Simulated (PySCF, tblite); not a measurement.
# C3H9B: deprotonation, part 2 of 2

tblite 0.8.0 and PySCF 2.14.0. Atoms count from 0.

## 9. Geometry optimisation at PBE0-D3(BJ)/ma-def2-SVP

This step treats C3H8B−, `[CH2-]B(C)C`.

The job: settings as JSON, then the geometry in Å.

```
{"job": {"xc": "PBE0", "basis": "ma-def2-SVP", "d3": "d3bj", "grid": 1, "kind": "geom"}, "charge": -1, "multiplicity": 1}
C     -0.534236     1.339359     0.604463
B     -0.116786     0.043902     0.158797
C      1.434949    -0.456948     0.200933
C     -1.147743    -1.069497    -0.439678
H      0.133981     2.106430     1.010119
H     -1.567052     1.702970     0.588477
H      1.818230    -0.697556    -0.798222
H      1.559470    -1.365857     0.801873
H      2.107731     0.294403     0.623099
H     -0.882481    -1.372695    -1.459623
H     -1.154471    -1.989136     0.158117
H     -2.180087    -0.711450    -0.477107
```

Output:

```text
step   0  E = -143.71163470  max force = 0.026885
step   1  E = -143.71333033  max force = 0.002662
step   2  E = -143.71335958  max force = 0.000175
step   3  E = -143.71336040  max force = 0.000060
optimisation converged
```

Wall time 12 s (1 thread of Arm Neoverse V1, shared host).

Relaxation path:

```tsv
step	energy from step 0 (eV)	largest force component (eV/Å)
0	0.0000	1.3825
1	-0.0461	0.1369
2	-0.0469	0.0090
3	-0.0470	0.0031
```

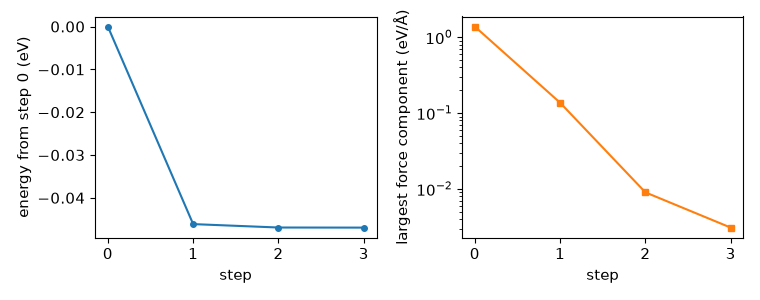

Energy and largest force along the relaxation.

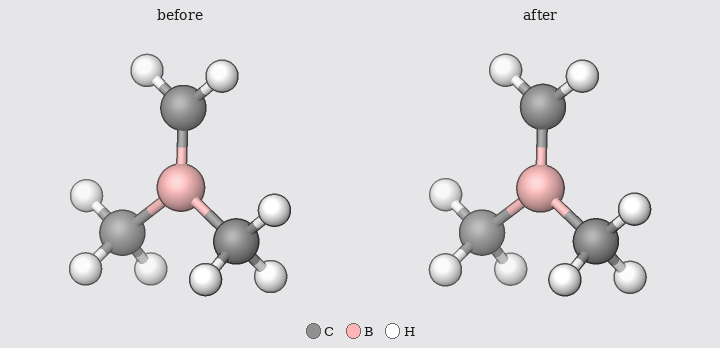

The geometry before (left) and after (right).

Close pairs (by a distance rule), those that changed most:

```tsv
bond	before (Å)	after (Å)	change (Å)
C0–B1	1.432	1.466	+0.034
C3–H9	1.097	1.109	+0.013
C2–H7	1.097	1.109	+0.012
C2–H6	1.097	1.109	+0.012
C3–H10	1.097	1.109	+0.012
C3–H11	1.093	1.105	+0.012
C2–H8	1.093	1.105	+0.012
B1–C3	1.631	1.621	-0.011
```

The end geometry stands in the next job.

```tsv
at the end point	value
point group (found at 0.08 Å tolerance)	C2v
rotational constants (GHz, main isotopes)	7.763, 7.425, 3.983
```

## 10. Harmonic vibrations (C₃H₈B−): PBE0-D3(BJ)/ma-def2-SVP

The job: settings as JSON, then the geometry in Å.

```
{"job": {"xc": "PBE0", "basis": "ma-def2-SVP", "d3": "d3bj", "grid": 2, "kind": "hessian"}, "charge": -1, "multiplicity": 1}
C     -0.539585     1.356251     0.608405
B     -0.111834     0.029436     0.153718
C      1.433561    -0.456434     0.199768
C     -1.146705    -1.069287    -0.436329
H      0.153654     2.112350     1.013410
H     -1.587407     1.699099     0.580309
H      1.814207    -0.714705    -0.809539
H      1.560697    -1.373810     0.810153
H      2.106540     0.314024     0.618233
H     -0.881165    -1.373876    -1.469318
H     -1.140805    -2.003924     0.160883
H     -2.187993    -0.699373    -0.459211
```

Output:

```text
coarse grid: 9304 points
cycle   1  E = -143.5374280362  dE =  2.519e-02  |g| = 6.717e-01  |ddm| = 3.291e+00
cycle   2  E = -142.5786956290  dE =  9.587e-01  |g| = 1.419e+00  |ddm| = 1.181e+02
cycle   3  E = -143.6524082132  dE = -1.074e+00  |g| = 3.325e-01  |ddm| = 1.181e+02
cycle   4  E = -143.6857038440  dE = -3.330e-02  |g| = 1.226e-01  |ddm| = 4.653e-01
cycle   5  E = -143.6913030365  dE = -5.599e-03  |g| = 4.969e-02  |ddm| = 4.008e-01
cycle   6  E = -143.6920144756  dE = -7.114e-04  |g| = 1.324e-02  |ddm| = 8.217e-02
cycle   7  E = -143.6920658091  dE = -5.133e-05  |g| = 2.533e-03  |ddm| = 2.473e-02
cycle   8  E = -143.6920677113  dE = -1.902e-06  |g| = 6.797e-04  |ddm| = 5.528e-03
final grid: 87808 points
cycle   9  E = -143.7133554167  dE = -1.760e-05  |g| = 6.554e-03  |ddm| = 3.652e-02
cycle  10  E = -143.7133479873  dE =  7.429e-06  |g| = 8.255e-03  |ddm| = 2.486e-02
cycle  11  E = -143.7133678386  dE = -1.985e-05  |g| = 2.953e-04  |ddm| = 1.407e-02
cycle  12  E = -143.7133678630  dE = -2.441e-08  |g| = 1.134e-04  |ddm| = 7.649e-04
cycle  13  E = -143.7133678663  dE = -3.257e-09  |g| = 4.678e-05  |ddm| = 3.252e-04
cycle  14  E = -143.7133678669  dE = -6.714e-10  |g| = 7.363e-06  |ddm| = 1.054e-04
cycle  15  E = -143.7133678670  dE = -2.433e-11  |g| = 1.630e-06  |ddm| = 5.836e-05
converged SCF energy = -143.7133678670

mode    cm-1
  1     155.5
  2     186.2
  3     291.2
  4     321.8
  5     368.1
  6     582.9
  7     664.1
  8     680.6
  9     755.9
 10     794.6
 11     818.6
 12     885.9
 13     917.3
 14    1085.3
 15    1244.6
 16    1264.1
 17    1300.7
 18    1428.0
 19    1431.8
 20    1435.2
 21    1441.2
 22    1476.4
 23    2975.0
 24    2978.8
 25    3037.0
 26    3037.0
 27    3061.8
 28    3082.8
 29    3084.7
 30    3126.7
ZPE 262.664  H(298)-E 281.113  G(298)-E 190.829 kJ/mol  S 302.81 J/(mol K)
```

Run time: 2.5 min. Hardware: 1 thread of Arm Neoverse V1, shared host; peak memory 1.6 GiB.

Zero-point energy 262.66 kJ/mol (xTB gave 261.10).

## 11. Single point (C3H8B−): wB97X-D3(BJ)/ma-def2-TZVP

Geometry: PBE0-D3(BJ)/ma-def2-SVP.

The job, as its differences from that of step 10:

```diff
@@ -1,2 +1,2 @@
-{"job": {"xc": "PBE0", "basis": "ma-def2-SVP", "d3": "d3bj", "grid": 2, "kind": "hessian"}, "charge": -1, "multiplicity": 1}
+{"job": {"kind": "sp", "xc": "wB97X", "basis": "ma-def2-TZVP", "d3": "d3bj", "grid": 2}, "charge": -1, "multiplicity": 1}
 C     -0.539585     1.356251     0.608405
```

Output:

```text
coarse grid: 9304 points
cycle   1  E = -144.0581142351  dE =  1.520e-01  |g| = 5.341e-01  |ddm| = 2.212e+00
cycle   2  E = -144.0984934967  dE = -4.038e-02  |g| = 4.561e-01  |ddm| = 9.364e-01
cycle   3  E = -144.1547050309  dE = -5.621e-02  |g| = 2.905e-02  |ddm| = 3.990e-01
cycle   4  E = -144.1550717140  dE = -3.667e-04  |g| = 2.051e-02  |ddm| = 5.651e-02
cycle   5  E = -144.1551894560  dE = -1.177e-04  |g| = 3.206e-03  |ddm| = 1.744e-02
cycle   6  E = -144.1551986635  dE = -9.208e-06  |g| = 9.277e-04  |ddm| = 8.896e-03
final grid: 87808 points
cycle   7  E = -144.1414874915  dE = -3.707e-05  |g| = 2.727e-03  |ddm| = 4.228e-02
cycle   8  E = -144.1414886595  dE = -1.168e-06  |g| = 1.882e-03  |ddm| = 6.732e-03
cycle   9  E = -144.1414895768  dE = -9.173e-07  |g| = 1.972e-04  |ddm| = 1.443e-03
cycle  10  E = -144.1414896023  dE = -2.551e-08  |g| = 5.585e-05  |ddm| = 6.850e-04
cycle  11  E = -144.1414896052  dE = -2.876e-09  |g| = 3.304e-05  |ddm| = 1.734e-04
converged SCF energy = -144.1414896052
```

It took 7.2 s on 1 thread of Arm Neoverse V1, shared host; peak memory 0.63 GiB.

## 12. Single point (C₃H₉B): wB97X-D3(BJ)/ma-def2-TZVP in dimethylsulfoxide

Geometry: PBE0-D3(BJ)/ma-def2-SVP.

The job: settings as JSON, then the geometry in Å.

```
{"job": {"kind": "sp", "xc": "wB97X", "basis": "ma-def2-TZVP", "d3": "d3bj", "grid": 2, "solvent": "dimethylsulfoxide"}, "charge": 0, "multiplicity": 1}
C     -0.327944     1.517651     0.281145
B     -0.006083    -0.013595     0.117393
C      1.484749    -0.507525     0.219162
C     -1.167380    -1.024634    -0.206033
H      0.516372     2.190059     0.064135
H     -0.564427     1.653021     1.355555
H     -1.221511     1.851408    -0.269066
H      1.918837    -0.359330    -0.789544
H      1.610217    -1.572329     0.466077
H      2.101708     0.104958     0.895820
H     -1.189689    -1.104506    -1.311350
H     -1.001846    -2.045293     0.171302
H     -2.167524    -0.674531     0.092839
```

Output:

```text
final grid: 93184 points
cycle   1  E = -144.7553284849  dE = -6.751e-05  |g| = 4.229e-03  |ddm| = 6.017e-02
cycle   2  E = -144.7553348595  dE = -6.375e-06  |g| = 1.881e-03  |ddm| = 1.728e-02
cycle   3  E = -144.7553359996  dE = -1.140e-06  |g| = 6.172e-04  |ddm| = 3.907e-03
cycle   4  E = -144.7553362044  dE = -2.048e-07  |g| = 1.118e-04  |ddm| = 3.190e-03
cycle   5  E = -144.7553362101  dE = -5.730e-09  |g| = 2.921e-05  |ddm| = 2.918e-04
converged SCF energy = -144.7553362101
```

Run time: 7 s. Hardware: 1 thread of Arm Neoverse V1, shared host; peak memory 0.76 GiB.

## 13. Single point (C3H8B−): wB97X-D3(BJ)/ma-def2-TZVP in dimethylsulfoxide

Geometry: PBE0-D3(BJ)/ma-def2-SVP.

The job: settings as JSON, then the geometry in Å.

```
{"job": {"kind": "sp", "xc": "wB97X", "basis": "ma-def2-TZVP", "d3": "d3bj", "grid": 2, "solvent": "dimethylsulfoxide"}, "charge": -1, "multiplicity": 1}
C     -0.539585     1.356251     0.608405
B     -0.111834     0.029436     0.153718
C      1.433561    -0.456434     0.199768
C     -1.146705    -1.069287    -0.436329
H      0.153654     2.112350     1.013410
H     -1.587407     1.699099     0.580309
H      1.814207    -0.714705    -0.809539
H      1.560697    -1.373810     0.810153
H      2.106540     0.314024     0.618233
H     -0.881165    -1.373876    -1.469318
H     -1.140805    -2.003924     0.160883
H     -2.187993    -0.699373    -0.459211
```

Output:

```text
final grid: 87808 points
cycle   1  E = -144.2296207952  dE = -2.332e-03  |g| = 3.063e-02  |ddm| = 2.808e-01
cycle   2  E = -144.2299291008  dE = -3.083e-04  |g| = 2.005e-02  |ddm| = 8.651e-02
cycle   3  E = -144.2300538661  dE = -1.248e-04  |g| = 4.862e-03  |ddm| = 2.213e-02
cycle   4  E = -144.2300745602  dE = -2.069e-05  |g| = 1.739e-03  |ddm| = 2.252e-02
cycle   5  E = -144.2300765879  dE = -2.028e-06  |g| = 6.152e-04  |ddm| = 4.184e-03
cycle   6  E = -144.2300769660  dE = -3.781e-07  |g| = 1.763e-04  |ddm| = 2.132e-03
cycle   7  E = -144.2300770027  dE = -3.667e-08  |g| = 4.853e-05  |ddm| = 8.260e-04
cycle   8  E = -144.2300770043  dE = -1.561e-09  |g| = 1.124e-05  |ddm| = 1.752e-04
converged SCF energy = -144.2300770043
```

It took 8.3 s on 1 thread of Arm Neoverse V1, shared host; peak memory 0.75 GiB.

## 14. Deprotonation: wB97X-D3(BJ)/ma-def2-TZVP

This step combines the energies above: geometries from PBE0-D3(BJ)/ma-def2-SVP, zero-point and thermal terms from PBE0-D3(BJ)/ma-def2-SVP.

The job: settings as JSON, then the geometry in Å.

```
{"job": {"kind": "ac", "geom": {"xc": "PBE0", "basis": "ma-def2-SVP", "d3": "d3bj", "grid": 1}, "hess": 1, "level": {"xc": "wB97X", "basis": "ma-def2-TZVP", "d3": "d3bj", "solvents": ["dimethylsulfoxide"]}}, "charge": 0, "multiplicity": 1}
C     -0.327944     1.517651     0.281145
B     -0.006083    -0.013595     0.117393
C      1.484749    -0.507525     0.219162
C     -1.167380    -1.024634    -0.206033
H      0.516372     2.190059     0.064135
H     -0.564427     1.653021     1.355555
H     -1.221511     1.851408    -0.269066
H      1.918837    -0.359330    -0.789544
H      1.610217    -1.572329     0.466077
H      2.101708     0.104958     0.895820
H     -1.189689    -1.104506    -1.311350
H     -1.001846    -2.045293     0.171302
H     -2.167524    -0.674531     0.092839
```

Output (the driver's rows laid out field by field):

```text
deprotonation site by site, wB97X-D3(BJ)/ma-def2-TZVP // PBE0-D3(BJ)/ma-def2-SVP

row 1
  formula                 C3H8B
  charge                  -1
  multiplicity            1
  smiles                  [CH2-]B(C)C
  kept                    yes
  pieces                  1
  point_group             C2v
  atom                    0
  element                 C
  electronic              1607.53
  enthalpy                1577.96
  free_energy             1555.72
  solution                dimethylsulfoxide 1327.25
  share_gas               1.0
  share_solution          dimethylsulfoxide 1.0
```

It took 6.5 min on 1 thread of Arm Neoverse V1, shared host; peak memory 0.75 GiB.

Energy needed to remove a proton (kJ/mol, gas phase, 298 K for the thermal columns):

```tsv
site	product	electronic	enthalpy	free energy
C0	[CH2-]B(C)C	1607.5	1578.0	1555.7
```

Free energies in a continuum (kJ/mol, same sign; the bare proton is left unsolvated, so these are no solution acidities or basicities): dimethylsulfoxide: C0 1327.2.

## 15. Single point (C₃H₉B): LC-wPBE/def2-SVP

Geometry: PBE0-D3(BJ)/ma-def2-SVP.

The job, as its differences from that of step 14:

```diff
@@ -1,2 +1,2 @@
-{"job": {"kind": "ac", "geom": {"xc": "PBE0", "basis": "ma-def2-SVP", "d3": "d3bj", "grid": 1}, "hess": 1, "level": {"xc": "wB97X", "basis": "ma-def2-TZVP", "d3": "d3bj", "solvents": ["dimethylsulfoxide"]}}, "charge": 0, "multiplicity": 1}
+{"job": {"kind": "sp", "xc": "LC-wPBE", "basis": "def2-SVP", "grid": 1, "scf": {"diis_space": 4}}, "charge": 0, "multiplicity": 1}
 C     -0.327944     1.517651     0.281145
```

Output:

```text
final grid: 42968 points
cycle   1  E = -144.3849501760  dE =  2.155e-01  |g| = 2.764e-01  |ddm| = 3.209e+00
cycle   2  E = -144.4044374703  dE = -1.949e-02  |g| = 1.389e-01  |ddm| = 4.051e-01
cycle   3  E = -144.4093782214  dE = -4.941e-03  |g| = 2.533e-02  |ddm| = 1.406e-01
cycle   4  E = -144.4096353917  dE = -2.572e-04  |g| = 2.208e-03  |ddm| = 4.535e-02
cycle   5  E = -144.4096384763  dE = -3.085e-06  |g| = 5.077e-04  |ddm| = 6.910e-03
cycle   6  E = -144.4096386430  dE = -1.667e-07  |g| = 1.449e-04  |ddm| = 1.394e-03
cycle   7  E = -144.4096386577  dE = -1.474e-08  |g| = 4.420e-05  |ddm| = 3.834e-04
cycle   8  E = -144.4096386587  dE = -1.005e-09  |g| = 1.491e-05  |ddm| = 9.849e-05
converged SCF energy = -144.4096386587
```

Run time: 3.6 s. Hardware: 1 thread of Arm Neoverse V1, shared host.

## 16. Single point (C3H8B−): LC-wPBE/def2-SVP

Geometry: PBE0-D3(BJ)/ma-def2-SVP.

The job: settings as JSON, then the geometry in Å.

```
{"job": {"kind": "sp", "xc": "LC-wPBE", "basis": "def2-SVP", "grid": 1, "scf": {"diis_space": 4}}, "charge": -1, "multiplicity": 1}
C     -0.539585     1.356251     0.608405
B     -0.111834     0.029436     0.153718
C      1.433561    -0.456434     0.199768
C     -1.146705    -1.069287    -0.436329
H      0.153654     2.112350     1.013410
H     -1.587407     1.699099     0.580309
H      1.814207    -0.714705    -0.809539
H      1.560697    -1.373810     0.810153
H      2.106540     0.314024     0.618233
H     -0.881165    -1.373876    -1.469318
H     -1.140805    -2.003924     0.160883
H     -2.187993    -0.699373    -0.459211
```

Output:

```text
final grid: 40496 points
cycle   1  E = -143.7005113499  dE =  1.576e-01  |g| = 5.072e-01  |ddm| = 3.179e+00
cycle   2  E = -143.7530378266  dE = -5.253e-02  |g| = 3.494e-01  |ddm| = 1.038e+00
cycle   3  E = -143.7860939794  dE = -3.306e-02  |g| = 3.144e-02  |ddm| = 3.666e-01
cycle   4  E = -143.7864531195  dE = -3.591e-04  |g| = 2.154e-02  |ddm| = 6.416e-02
cycle   5  E = -143.7865845885  dE = -1.315e-04  |g| = 2.310e-03  |ddm| = 2.609e-02
cycle   6  E = -143.7865879592  dE = -3.371e-06  |g| = 1.126e-03  |ddm| = 7.015e-03
cycle   7  E = -143.7865885266  dE = -5.674e-07  |g| = 4.242e-04  |ddm| = 2.099e-03
cycle   8  E = -143.7865886681  dE = -1.416e-07  |g| = 1.154e-04  |ddm| = 1.398e-03
cycle   9  E = -143.7865886755  dE = -7.390e-09  |g| = 5.694e-05  |ddm| = 3.844e-04
converged SCF energy = -143.7865886755
```

It took 3.5 s on 1 thread of Arm Neoverse V1, shared host.

## 17. Single point (C₃H₉B): LC-wPBE/def2-SVP in cyclohexane

Geometry: PBE0-D3(BJ)/ma-def2-SVP.

The job: settings as JSON, then the geometry in Å.

```
{"job": {"kind": "sp", "xc": "LC-wPBE", "basis": "def2-SVP", "grid": 1, "solvent": "cyclohexane", "scf": {"diis_space": 4}}, "charge": 0, "multiplicity": 1}
C     -0.327944     1.517651     0.281145
B     -0.006083    -0.013595     0.117393
C      1.484749    -0.507525     0.219162
C     -1.167380    -1.024634    -0.206033
H      0.516372     2.190059     0.064135
H     -0.564427     1.653021     1.355555
H     -1.221511     1.851408    -0.269066
H      1.918837    -0.359330    -0.789544
H      1.610217    -1.572329     0.466077
H      2.101708     0.104958     0.895820
H     -1.189689    -1.104506    -1.311350
H     -1.001846    -2.045293     0.171302
H     -2.167524    -0.674531     0.092839
```

Output:

```text
final grid: 42968 points
cycle   1  E = -144.3856336572  dE =  2.150e-01  |g| = 2.749e-01  |ddm| = 3.209e+00
cycle   2  E = -144.4050657349  dE = -1.943e-02  |g| = 1.362e-01  |ddm| = 4.023e-01
cycle   3  E = -144.4098198523  dE = -4.754e-03  |g| = 2.531e-02  |ddm| = 1.392e-01
cycle   4  E = -144.4100750895  dE = -2.552e-04  |g| = 2.246e-03  |ddm| = 4.537e-02
cycle   5  E = -144.4100783237  dE = -3.234e-06  |g| = 6.024e-04  |ddm| = 7.069e-03
cycle   6  E = -144.4100784957  dE = -1.720e-07  |g| = 1.920e-04  |ddm| = 1.488e-03
cycle   7  E = -144.4100785221  dE = -2.639e-08  |g| = 5.494e-05  |ddm| = 4.716e-04
cycle   8  E = -144.4100785205  dE =  1.597e-09  |g| = 1.636e-05  |ddm| = 1.242e-04
converged SCF energy = -144.4100785205
```

Wall time 2.7 s (1 thread of Arm Neoverse V1, shared host).

## 18. Single point (C₃H₈B−): LC-wPBE/def2-SVP in cyclohexane

Geometry: PBE0-D3(BJ)/ma-def2-SVP.

The job: settings as JSON, then the geometry in Å.

```
{"job": {"kind": "sp", "xc": "LC-wPBE", "basis": "def2-SVP", "grid": 1, "solvent": "cyclohexane", "scf": {"diis_space": 4}}, "charge": -1, "multiplicity": 1}
C     -0.539585     1.356251     0.608405
B     -0.111834     0.029436     0.153718
C      1.433561    -0.456434     0.199768
C     -1.146705    -1.069287    -0.436329
H      0.153654     2.112350     1.013410
H     -1.587407     1.699099     0.580309
H      1.814207    -0.714705    -0.809539
H      1.560697    -1.373810     0.810153
H      2.106540     0.314024     0.618233
H     -0.881165    -1.373876    -1.469318
H     -1.140805    -2.003924     0.160883
H     -2.187993    -0.699373    -0.459211
```

Output:

```text
final grid: 40496 points
cycle   1  E = -143.7521608865  dE =  1.061e-01  |g| = 4.925e-01  |ddm| = 3.179e+00
cycle   2  E = -143.8024267063  dE = -5.027e-02  |g| = 3.303e-01  |ddm| = 9.500e-01
cycle   3  E = -143.8318036370  dE = -2.938e-02  |g| = 3.002e-02  |ddm| = 3.390e-01
cycle   4  E = -143.8321431050  dE = -3.395e-04  |g| = 1.951e-02  |ddm| = 6.080e-02
cycle   5  E = -143.8322515832  dE = -1.085e-04  |g| = 2.210e-03  |ddm| = 2.322e-02
cycle   6  E = -143.8322547459  dE = -3.163e-06  |g| = 1.086e-03  |ddm| = 6.457e-03
cycle   7  E = -143.8322552947  dE = -5.488e-07  |g| = 4.155e-04  |ddm| = 2.045e-03
cycle   8  E = -143.8322554292  dE = -1.344e-07  |g| = 1.172e-04  |ddm| = 1.435e-03
cycle   9  E = -143.8322554376  dE = -8.449e-09  |g| = 5.607e-05  |ddm| = 3.976e-04
converged SCF energy = -143.8322554376
```

Run time: 2.6 s. Hardware: 1 thread of Arm Neoverse V1, shared host.

## 19. Deprotonation: LC-wPBE/def2-SVP

This step combines the energies above: geometries from PBE0-D3(BJ)/ma-def2-SVP, zero-point and thermal terms from PBE0-D3(BJ)/ma-def2-SVP.

The job: settings as JSON, then the geometry in Å.

```
{"job": {"kind": "ac", "geom": {"xc": "PBE0", "basis": "ma-def2-SVP", "d3": "d3bj", "grid": 1}, "hess": 1, "level": {"xc": "LC-wPBE", "basis": "def2-SVP", "grid": 1, "scf": {"diis_space": 4}, "solvents": ["cyclohexane"]}}, "charge": 0, "multiplicity": 1}
C     -0.327944     1.517651     0.281145
B     -0.006083    -0.013595     0.117393
C      1.484749    -0.507525     0.219162
C     -1.167380    -1.024634    -0.206033
H      0.516372     2.190059     0.064135
H     -0.564427     1.653021     1.355555
H     -1.221511     1.851408    -0.269066
H      1.918837    -0.359330    -0.789544
H      1.610217    -1.572329     0.466077
H      2.101708     0.104958     0.895820
H     -1.189689    -1.104506    -1.311350
H     -1.001846    -2.045293     0.171302
H     -2.167524    -0.674531     0.092839
```

Output (the driver's rows laid out field by field):

```text
deprotonation site by site, LC-wPBE/def2-SVP // PBE0-D3(BJ)/ma-def2-SVP

row 1
  formula                 C3H8B
  charge                  -1
  multiplicity            1
  smiles                  [CH2-]B(C)C
  kept                    yes
  pieces                  1
  point_group             C2v
  atom                    0
  element                 C
  electronic              1635.82
  enthalpy                1606.24
  free_energy             1584.0
  solution                cyclohexane 1465.26
  share_gas               1.0
  share_solution          cyclohexane 1.0
```

Wall time 13 s (1 thread of Arm Neoverse V1, shared host).

Energy needed to remove a proton (kJ/mol, gas phase, 298 K for the thermal columns):

```tsv
site	product	electronic	enthalpy	free energy
C0	[CH2-]B(C)C	1635.8	1606.2	1584.0
```

Free energies in a continuum (kJ/mol, same sign; the bare proton is left unsolvated, so these are no solution acidities or basicities): cyclohexane: C0 1465.3.

## 20. Outcome

What follows sums up all 2 parts.

| quantity | value |
| --- | --- |
| strongest single infrared mode (GFN2-xTB) | 1175 cm⁻¹, 207 km/mol |
| zero-point energy (GFN2-xTB) | 70.6 kcal/mol |
| rotational constants (main isotopes) | 7.34, 7.24, 3.90 GHz |
| ΔH of deprotonation, C0 (wB97X-D3(BJ)/ma-def2-TZVP) | 1578.0 kJ/mol |
| ΔH of deprotonation, C0 (LC-wPBE/def2-SVP) | 1606.2 kJ/mol |

In words: The lowest mode is imaginary (48i cm⁻¹), so the xTB geometry is not a minimum. The strongest single mode, at 1175 cm⁻¹, moves mainly B1. GFN2-xTB is a fitted tight-binding method: band positions and strengths are rough. Its intensities can rank the bands wrongly. Over 5 steps the energy fell by 0.046 eV; of the close pairs, C0–H5 changed most, 1.091 to 1.108 Å (PBE0/ma-def2-SVP). The ΔH of deprotonation at C0 is 1578.0 kJ/mol at wB97X-D3(BJ)/ma-def2-TZVP; zero-point and thermal terms move it by -29.5 kJ/mol from the electronic value. def2-SVP has no diffuse functions, so free anions lie too high and their energies here are off.
